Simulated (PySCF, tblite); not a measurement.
**C6H14BP: geometry, infrared bands and NMR shifts**

What infrared bands and NMR shifts should C6H14BP (`[BH3-][P@H+](CC=C)C(=C)C`) show?

Programs: tblite 0.8.0 and PySCF 2.14.0, with density-fitted response routines of our own. Each step states its level of theory. These are calculated values for one molecule in the gas phase, unless marked as measured. Atoms are numbered from 0 throughout.

**1. The starting structure**

22 atoms, charge 0, multiplicity 1; geometry from: force field or distance geometry start.

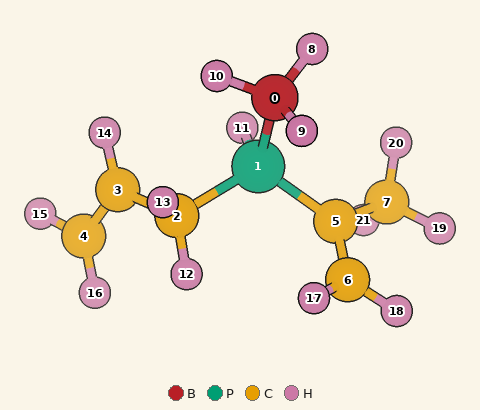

The starting geometry (boron red, phosphorus teal, carbon amber, hydrogen pink), atoms numbered.

**2. Optimising the geometry with GFN2-xTB**

Job settings and geometry (Å):

```
{"job": {"kind": "relax", "xc": "GFN2-xTB", "basis": "xTB"}, "charge": 0, "multiplicity": 1}
B     -0.249300    -2.366700    -0.079800
P     -0.024500    -0.488500    -0.277100
C      1.244700     0.000700     0.920200
C      2.482600     0.289700     0.146400
C      3.030500     1.485200     0.206300
C     -1.565300     0.368700    -0.122300
C     -2.038500     0.694600     1.070000
C     -2.316500     0.739700    -1.341700
H     -0.730700    -2.842700    -1.062200
H     -0.931800    -2.517600     0.894200
H      0.829900    -2.836000     0.146500
H      0.504600    -0.246100    -1.560500
H      0.897800     0.891800     1.463400
H      1.432800    -0.844800     1.600500
H      2.890300    -0.538700    -0.415500
H      3.947000     1.625000    -0.372900
H      2.661000     2.325500     0.750100
H     -1.571100     0.469300     2.009200
H     -2.998200     1.226800     1.081600
H     -3.361800     0.988700    -1.152300
H     -2.290700    -0.056300    -2.113400
H     -1.853200     1.650800    -1.791400
```

Launch:

```sh
OMP_NUM_THREADS=1 python probes_run.py task.json out
```

This one command runs all jobs of the session in turn.

What it wrote:

```text
step      E/eV     max force
  0    -643.72482    2.569
  1    -643.89756    1.396
  2    -643.98896    0.799
  3    -644.04490    0.589
  4    -644.08397    0.660
  5    -644.10516    0.377
  6    -644.12037    0.277
  7    -644.13433    0.297
  8    -644.14829    0.372
  9    -644.16053    0.237
 10    -644.16833    0.180
 11    -644.17389    0.170
 12    -644.17804    0.164
 13    -644.18157    0.172
 14    -644.18521    0.148
 15    -644.18869    0.156
 16    -644.19167    0.148
 17    -644.19405    0.097
 18    -644.19635    0.115
 19    -644.19893    0.118
 20    -644.20185    0.141
 21    -644.20490    0.133
 22    -644.20772    0.106
 23    -644.21001    0.101
 24    -644.21159    0.093
 25    -644.21261    0.074
 26    -644.21352    0.064
 27    -644.21468    0.095
 28    -644.21604    0.090
 29    -644.21733    0.083
 30    -644.21849    0.084
 31    -644.21976    0.076
 32    -644.22136    0.103
 33    -644.22310    0.086
 34    -644.22443    0.068
 35    -644.22543    0.083
 36    -644.22653    0.078
 37    -644.22770    0.088
 38    -644.22872    0.069
 39    -644.22956    0.058
 40    -644.23037    0.059
 41    -644.23125    0.078
 42    -644.23212    0.076
 43    -644.23278    0.061
 44    -644.23324    0.059
 45    -644.23367    0.051
 46    -644.23411    0.047
 47    -644.23452    0.039
 48    -644.23493    0.060
 49    -644.23539    0.069
 50    -644.23593    0.062
 51    -644.23655    0.053
 52    -644.23717    0.041
 53    -644.23759    0.039
 54    -644.23789    0.037
 55    -644.23820    0.043
 56    -644.23853    0.042
 57    -644.23891    0.043
 58    -644.23927    0.039
 59    -644.23961    0.044
 60    -644.23995    0.045
 61    -644.24031    0.051
 62    -644.24065    0.039
 63    -644.24092    0.038
 64    -644.24115    0.037
 65    -644.24142    0.047
 66    -644.24176    0.051
 67    -644.24212    0.041
 68    -644.24241    0.034
 69    -644.24265    0.037
 70    -644.24292    0.054
 71    -644.24324    0.051
 72    -644.24353    0.033
 73    -644.24374    0.029
 74    -644.24394    0.033
 75    -644.24419    0.049
 76    -644.24451    0.043
 77    -644.24487    0.036
 78    -644.24523    0.035
 79    -644.24563    0.045
 80    -644.24609    0.051
 81    -644.24655    0.045
 82    -644.24695    0.040
 83    -644.24731    0.041
 84    -644.24773    0.050
 85    -644.24824    0.050
 86    -644.24880    0.067
 87    -644.24939    0.056
 88    -644.25005    0.056
 89    -644.25089    0.060
 90    -644.25159    0.049
 91    -644.25214    0.043
 92    -644.25253    0.039
 93    -644.25294    0.049
 94    -644.25321    0.099
 95    -644.25389    0.049
 96    -644.25450    0.051
 97    -644.25525    0.051
 98    -644.25568    0.047
 99    -644.25652    0.052
100    -644.25729    0.053
101    -644.25793    0.050
102    -644.25833    0.053
103    -644.25882    0.079
104    -644.25942    0.054
105    -644.26057    0.066
106    -644.26111    0.054
107    -644.26150    0.031
108    -644.26168    0.027
109    -644.26183    0.025
110    -644.26195    0.026
111    -644.26205    0.024
112    -644.26214    0.024
113    -644.26222    0.027
114    -644.26232    0.021
115    -644.26244    0.022
116    -644.26256    0.027
117    -644.26269    0.034
118    -644.26282    0.025
119    -644.26293    0.022
120    -644.26306    0.020
121    -644.26324    0.038
122    -644.26348    0.044
123    -644.26374    0.031
124    -644.26397    0.036
125    -644.26423    0.039
126    -644.26460    0.044
127    -644.26508    0.044
128    -644.26559    0.052
129    -644.26605    0.045
130    -644.26647    0.047
131    -644.26690    0.047
132    -644.26732    0.035
133    -644.26764    0.032
134    -644.26773    0.059
135    -644.26808    0.055
136    -644.26831    0.036
137    -644.26880    0.026
138    -644.26892    0.034
139    -644.26906    0.035
140    -644.26920    0.029
141    -644.26935    0.029
142    -644.26947    0.023
143    -644.26960    0.023
144    -644.26971    0.021
145    -644.26980    0.017
146    -644.26986    0.017
147    -644.26991    0.016
148    -644.26995    0.013
149    -644.26999    0.013
150    -644.27004    0.013
151    -644.27008    0.015
152    -644.27011    0.015
153    -644.27015    0.011
154    -644.27017    0.009
```

The steps of the relaxation: (not every step is listed)

```
step  energy from step 0 (eV)  largest force (eV/Å)
   0                   0.0000                2.5685
   1                  -0.1727                1.3959
   2                  -0.2641                0.7989
   3                  -0.3201                0.5893
   4                  -0.3591                0.6596
   5                  -0.3803                0.3774
   6                  -0.3955                0.2773
   7                  -0.4095                0.2974
   8                  -0.4235                0.3724
  22                  -0.4829                0.1065
  36                  -0.5017                0.0785
  50                  -0.5111                0.0616
  64                  -0.5163                0.0371
  78                  -0.5204                0.0354
  92                  -0.5277                0.0395
 106                  -0.5363                0.0538
 120                  -0.5382                0.0205
 134                  -0.5429                0.0590
 148                  -0.5451                0.0128
 149                  -0.5452                0.0129
 150                  -0.5452                0.0126
 151                  -0.5453                0.0151
 152                  -0.5453                0.0151
 153                  -0.5453                0.0114
 154                  -0.5453                0.0095
```

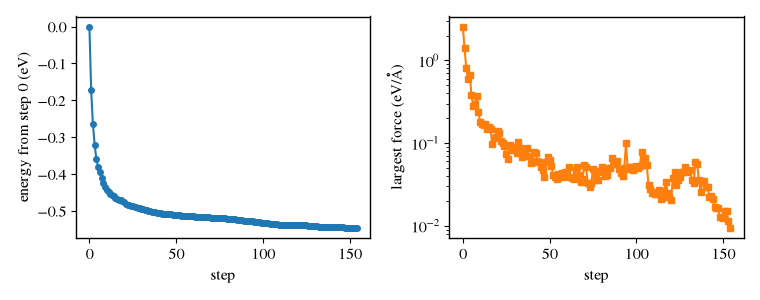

Energy and largest force along the relaxation.

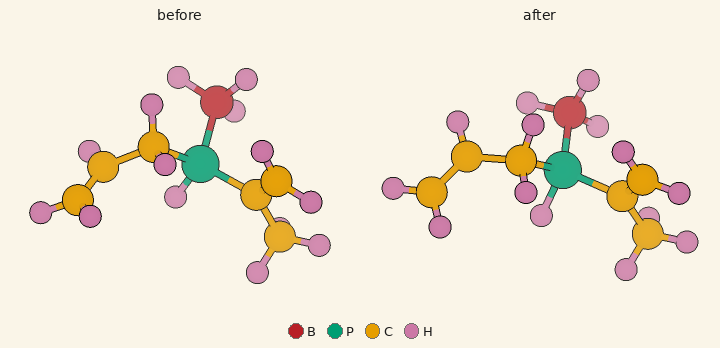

The geometry before (left) and after (right).

Close pairs (by a distance rule), those that changed most:

```
  bond  before (Å)  after (Å)  change (Å)
 P1–C5       1.770      1.818      +0.048
 P1–C2       1.812      1.851      +0.039
C7–H21       1.117      1.091      -0.026
C6–H18       1.097      1.078      -0.019
C7–H20       1.109      1.090      -0.018
 C5–C7       1.479      1.497      +0.017
C4–H15       1.093      1.076      -0.017
 B0–P1       1.902      1.915      +0.013
```

The final coordinates are the input of the step that follows.

**3. Infrared spectrum with GFN2-xTB**

Job settings and geometry (Å):

```
{"job": {"kind": "ir", "xc": "GFN2-xTB", "basis": "xTB"}, "charge": 0, "multiplicity": 1}
B     -0.036142    -2.299291    -0.407941
P     -0.042243    -0.387053    -0.304136
C      1.073591     0.371834     0.962866
C      2.485735     0.156035     0.530720
C      3.276929     1.116771     0.088916
C     -1.664205     0.388844    -0.033015
C     -2.124600     0.641539     1.183983
C     -2.449396     0.591199    -1.290907
H     -0.806340    -2.581262    -1.272023
H     -0.405700    -2.630151     0.679489
H      1.089639    -2.604579    -0.648683
H      0.361317     0.356825    -1.416587
H      0.845090     1.434651     1.072962
H      0.881537    -0.145643     1.907455
H      2.832822    -0.867269     0.574481
H      4.286177     0.922393    -0.230377
H      2.949370     2.143197     0.037714
H     -1.535191     0.459138     2.067324
H     -3.114759     1.036700     1.346557
H     -3.484884     0.845116    -1.075691
H     -2.420811    -0.321237    -1.887421
H     -2.008344     1.391627    -1.886533
```

What it wrote:

```text
mode    cm-1     km/mol
  1      34.2      1.18
  2      43.8      1.13
  3      58.8      1.26
  4     119.5      1.65
  5     124.6      3.82
  6     137.6      0.64
  7     152.1      1.95
  8     176.4      0.40
  9     240.4      0.26
 10     287.4      2.02
 11     364.8      1.91
 12     400.4      1.43
 13     419.6      7.21
 14     532.6      3.90
 15     603.5     18.78
 16     647.1     15.19
 17     666.7      7.94
 18     678.5      8.02
 19     753.3      4.86
 20     778.1     36.37
 21     804.5      4.52
 22     872.7     56.10
 23     890.8      5.99
 24     893.9     59.90
 25     911.9     37.48
 26     941.2      3.56
 27     959.2     58.56
 28     999.1     12.95
 29    1015.6     17.83
 30    1035.4      1.69
 31    1046.3     17.08
 32    1083.4    165.02
 33    1158.0     27.45
 34    1178.1      1.34
 35    1193.2     24.40
 36    1201.2     23.59
 37    1205.9     31.76
 38    1280.0      3.13
 39    1388.4      6.76
 40    1401.7      1.48
 41    1408.3      2.26
 42    1425.0      2.67
 43    1465.5      8.50
 44    1470.9      4.84
 45    1688.2      7.83
 46    1707.7     17.29
 47    2252.0    257.27
 48    2405.1    149.87
 49    2437.0    185.89
 50    2444.5    137.15
 51    2935.7      9.08
 52    2952.6     14.16
 53    2988.3     18.24
 54    3004.1      9.55
 55    3034.5     27.12
 56    3068.9     10.63
 57    3088.6     17.84
 58    3093.6     26.60
 59    3113.2     33.24
 60    3129.9     34.55
```

Which atoms move in the most intense modes:

```
cm⁻¹  km/mol                                 atoms
 873    56.1                              H11 60 %
 894    59.9           H18 38 %, H17 23 %, C6 19 %
 959    58.6  C2 25 %, H15 20 %, C4 13 %, H11 11 %
1083   165.0   H9 29 %, H10 26 %, H8 25 %, B0 16 %
2252   257.3                              H11 97 %
2405   149.9                               H9 91 %
2437   185.9                     H8 53 %, H10 38 %
2444   137.2                     H10 55 %, H8 39 %
```

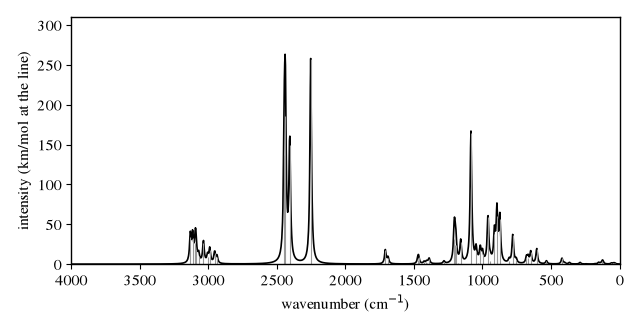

The infrared spectrum from these modes, unscaled. Lines are broadened to a width of 14 cm⁻¹ (Lorentzian).

**4. Nuclear shieldings: PBE0/pcSseg-1**

Settings changed since step 3:

```diff
@@ -1,2 +1,2 @@
-{"job": {"kind": "ir", "xc": "GFN2-xTB", "basis": "xTB"}, "charge": 0, "multiplicity": 1}
+{"job": {"kind": "nmr", "xc": "PBE0", "basis": "pcSseg-1"}, "charge": 0, "multiplicity": 1}
 B     -0.036142    -2.299291    -0.407941
```

Method: GIAO PBE0/pcSseg-1 NMR shielding, non-relativistic, gas phase.

What it wrote:

```text
coarse grid: 17912 points
cycle   1  E = -602.5646944348  dE =  7.879e-01  |g| = 5.305e-01  |ddm| = 4.077e+00
cycle   2  E = -602.5667279051  dE = -2.033e-03  |g| = 5.333e-01  |ddm| = 1.217e+00
cycle   3  E = -602.6497516153  dE = -8.302e-02  |g| = 7.100e-02  |ddm| = 6.392e-01
cycle   4  E = -602.6507241152  dE = -9.725e-04  |g| = 4.087e-02  |ddm| = 1.060e-01
cycle   5  E = -602.6511500372  dE = -4.259e-04  |g| = 7.836e-03  |ddm| = 3.566e-02
cycle   6  E = -602.6511650464  dE = -1.501e-05  |g| = 1.754e-03  |ddm| = 9.976e-03
cycle   7  E = -602.6511657581  dE = -7.117e-07  |g| = 6.133e-04  |ddm| = 2.408e-03
final grid: 165592 points
cycle   8  E = -602.7003938437  dE = -4.947e-05  |g| = 9.145e-03  |ddm| = 3.604e-02
cycle   9  E = -602.7003910495  dE =  2.794e-06  |g| = 9.846e-03  |ddm| = 1.648e-02
cycle  10  E = -602.7004161420  dE = -2.509e-05  |g| = 1.093e-03  |ddm| = 8.893e-03
cycle  11  E = -602.7004164416  dE = -2.996e-07  |g| = 2.977e-04  |ddm| = 1.155e-03
cycle  12  E = -602.7004164626  dE = -2.096e-08  |g| = 8.569e-05  |ddm| = 3.082e-04
cycle  13  E = -602.7004164646  dE = -2.014e-09  |g| = 1.978e-05  |ddm| = 1.173e-04
cycle  14  E = -602.7004164647  dE = -1.062e-10  |g| = 6.669e-06  |ddm| = 2.911e-05
converged SCF energy = -602.7004164647

GIAO shielding tensors (ppm)
atom      isotropic    diamagn.    paramagn.     s11        s22        s33       span
  0 B      150.477     190.746     -40.269    143.893    150.154    157.385     13.492
  1 P      324.562     971.823    -647.261    292.866    321.927    358.892     66.026
  2 C      150.586     257.708    -107.121    129.651    153.965    168.143     38.491
  3 C       45.578     257.389    -211.810    -78.146     50.934    163.947    242.094
  4 C       61.638     253.594    -191.955    -51.712     79.239    157.388    209.100
  5 C       34.707     270.434    -235.727    -77.385     23.425    158.081    235.467
  6 C       57.373     254.624    -197.251    -54.818     69.622    157.314    212.132
  7 C      161.001     246.576     -85.575    143.698    153.174    186.130     42.433
  8 H       30.772      30.290       0.482     26.927     29.936     35.452      8.525
  9 H       31.039      30.779       0.260     27.762     29.843     35.512      7.750
 10 H       30.801      30.644       0.157     27.076     29.870     35.455      8.379
 11 H       27.355      34.759      -7.404     23.065     27.538     31.462      8.397
 12 H       29.084      35.834      -6.750     24.993     28.797     33.462      8.468
 13 H       28.945      34.105      -5.160     25.672     27.876     33.288      7.617
 14 H       25.275      31.405      -6.130     22.758     23.956     29.110      6.353
 15 H       26.209      27.991      -1.782     23.137     25.166     30.323      7.185
 16 H       26.205      31.930      -5.724     22.274     25.529     30.813      8.538
 17 H       26.229      34.264      -8.034     22.620     24.518     31.549      8.929
 18 H       25.709      31.089      -5.380     22.807     24.824     29.497      6.690
 19 H       29.625      29.028       0.596     25.606     27.565     35.703     10.097
 20 H       29.360      29.623      -0.264     24.415     29.670     33.994      9.579
 21 H       29.759      29.981      -0.221     25.615     28.379     35.283      9.668
```

Wall time 2.5 min (1 thread, shared host).

The references, computed at this level on geometries of the same kind, shield at (ppm): ¹H TMS 31.72, ¹³C TMS 186.9, ³¹P H3PO4 318.4, ¹¹B BF3·OEt2 100.1. Their shielding less the atom's gives the shift. The references are single molecules in the gas phase, so shifts against H2O, NH3, PH3, H3PO4 or CFCl3 are not on the usual liquid scales and can be off by tens of ppm. Atoms listed in one row are averaged.

```
        atoms                                 environment  σ (ppm)  δ (ppm)  δ scaled to CDCl3
           C5             fully substituted alkene carbon     34.7    152.2              146.6
           C3                                   alkene CH     45.6    141.3              136.0
           C6                        terminal =CH2 carbon     57.4    129.6              124.5
           C4                        terminal =CH2 carbon     61.6    125.3              120.4
           C2                 allylic sp3 CH2 bonded to P    150.6     36.3               33.6
           C7                       allylic methyl carbon    161.0     25.9               23.4
          H14                    hydrogen on an alkene CH    25.27     6.44               6.18
          H18          hydrogen on a terminal =CH2 carbon    25.71     6.01               5.77
          H16          hydrogen on a terminal =CH2 carbon    26.21     5.51               5.30
          H15          hydrogen on a terminal =CH2 carbon    26.21     5.51               5.30
          H17          hydrogen on a terminal =CH2 carbon    26.23     5.49               5.28
          H11   hydrogen on a phosphorus bonded to 2 C, B    27.36     4.36                  –
          H13  hydrogen on an allylic sp3 CH2 bonded to P    28.95     2.77               2.72
          H12  hydrogen on an allylic sp3 CH2 bonded to P    29.08     2.63               2.59
H19, H20, H21        hydrogen on an allylic methyl carbon    29.58     2.14               2.12
  H8, H9, H10             hydrogen on a boron bonded to P    30.87     0.85                  –
           B0                      boron bonded to P, 3 H    150.5    -50.4                  –
           P1              phosphorus bonded to 2 C, B, H    324.6     -6.2                  –
```

The scaled column applies a straight-line fit of computed shieldings to shifts measured in CDCl3 (root-mean-square error 0.16 ppm for H, 1.9 ppm for C).

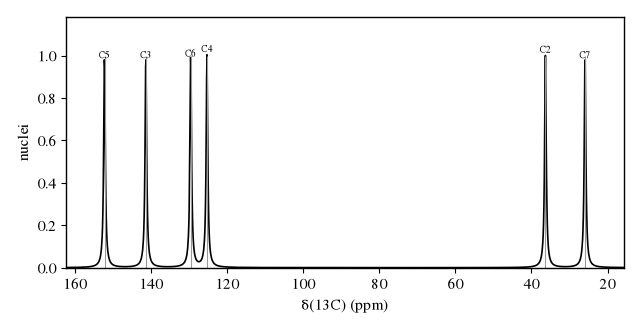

¹³C lines at the computed shifts, without couplings. Lines are broadened to a width of 0.51 ppm (Lorentzian).

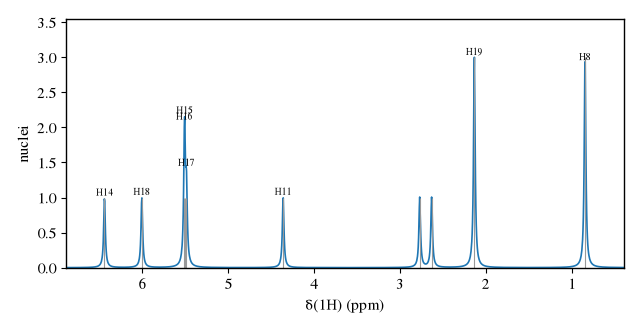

¹H lines at the computed shifts, without couplings. Lines are broadened to a width of 0.02 ppm (Lorentzian).

Charges from the same density, by scheme (e):

```
atoms  Mulliken    IAO  Hirshfeld  ESP fit
   B0     -0.17  -0.67      -0.16    -0.29
   P1      0.41   0.91       0.35     0.38
   C2     -0.40  -0.45      -0.10    -0.28
   C3     -0.24  -0.14      -0.03    -0.05
   C4     -0.13  -0.32      -0.10    -0.50
   C5     -0.60  -0.18      -0.03     0.18
   C6     -0.04  -0.31      -0.09    -0.52
   C7     -0.17  -0.42      -0.11    -0.51
```

ESP fit charges:

B0 -0.29; P1 0.38; C2 -0.28; C3 -0.05; C4 -0.50; C5 0.18; C6 -0.52; C7 -0.51; H8 -0.06; H9 -0.05; H10 -0.06; H11 0.04; H12 0.12; H13 0.16; H14 0.15; H15 0.20; H16 0.21; H17 0.19; H18 0.22; H19 0.17; H20 0.17; H21 0.14

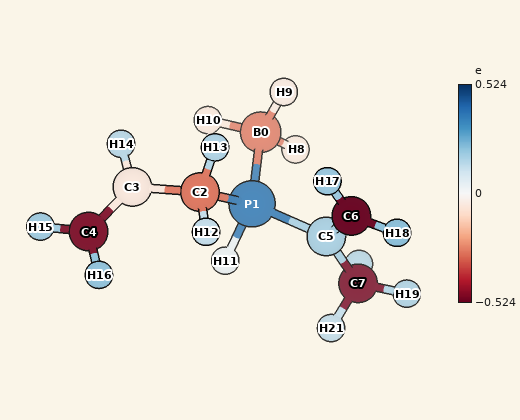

ESP fit charges, as colours on the atoms.

Mayer bond orders: B0–P1 0.83, P1–C2 0.94, C2–C3 1.05, C3–C4 1.97, P1–C5 0.90, C5–C6 1.96, C5–C7 1.05.

The fields below are evaluated on a grid from the run's orbitals.

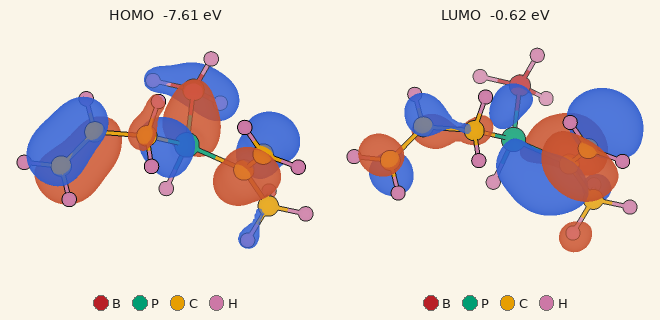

Frontier orbitals at PBE0/pcSseg-1; each surface holds 70 % of the orbital's density, blue and red mark the sign.

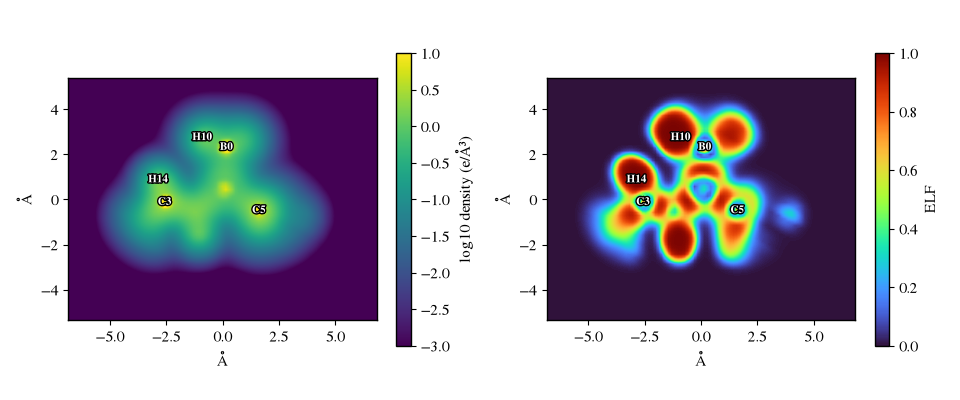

Density (left) and ELF (right) in a plane through or near 5 of the atoms.

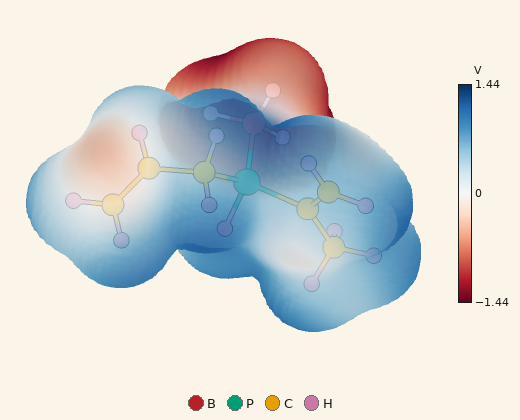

Electrostatic potential on the surface of density 0.002 e/bohr³; red is low, blue high. It runs from -1.44 to 1.13 V.

**5. Summary of results**

| quantity | value |
| --- | --- |
| strongest single infrared mode (GFN2-xTB) | 2252 cm⁻¹, 257 km/mol |
| zero-point energy (GFN2-xTB) | 111.2 kcal/mol |
| ¹³C shifts against TMS (PBE0/pcSseg-1) | 152.2, 141.3, 129.6, 125.3, 36.3, 25.9 ppm |
| ¹H shifts against TMS (PBE0/pcSseg-1, means over atoms taken as alike) | 6.44, 6.01, 5.51, 5.51, 5.49, 4.36, 2.77, 2.63, 2.14, 0.85 ppm |
| ¹¹B shifts against BF3·OEt2 (PBE0/pcSseg-1) | -50.4 ppm |
| ³¹P shifts against H3PO4 (PBE0/pcSseg-1) | -6.2 ppm |
| surface potential, least and greatest | -1.44 V and 1.13 V |

In words: Relaxing lowered the energy by 0.545 eV in 154 steps; the close pair that moved most is P1–C5, from 1.770 to 1.818 Å. No mode is imaginary among the 60: a minimum at this level. The strongest single mode, at 2252 cm⁻¹, moves mainly H11. GFN2-xTB is a fitted tight-binding method: band positions and strengths are rough. Its intensities can rank the bands wrongly. H14 (hydrogen on an alkene CH) lies farthest downfield among hydrogen, at 6.44 ppm; olefinic region. At PBE0/pcSseg-1, counted by nearest atom on the grid, the HOMO lies on C4 19 %; C3, C6 about 14 % each, the LUMO on C5, C6 about 25 % each; H17, H18 about 7 % each.
